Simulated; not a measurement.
# Where the states of amorphous (Al₀.₇₅Ga₀.₂₅)₂O₃ lie

Amorphous (Al₀.₇₅Ga₀.₂₅)₂O₃. The cell has 80 atoms. It was melted and quenched with a machine-learned potential, then relaxed with the functional used here. Calculated with the PBE functional (a plane-wave cutoff of 420 eV and the Γ point alone). The curves show what each element contributes.

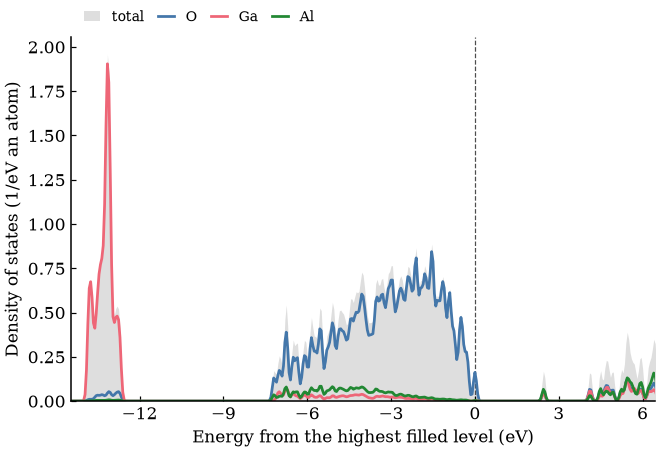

Filled and empty levels are 2.5 eV apart. Only the Γ point was run; other k-points may narrow this a little. The uppermost 1.5 eV of filled states are almost all O p. From −14.0 to −12.6 eV lie the Ga d states, 10 electrons an atom; PBE puts them too high, by one to three eV. The lone peak at 2.5 eV is a single level: the Γ point catches only the bottom of that band, and more k-points would fill the empty stretch above it. Gaps from PBE are as a rule too small. Another cell of the same composition would give somewhat different levels, above all at the edges of the gap, where single levels can stand apart from the rest.

Measured cost: 13 s on 4 threads of Arm Neoverse V1, shared host (SCF and DOS, PBE, Al3GaO6, 80 atoms, k-mesh 1×1×1, cutoff 420 eV).
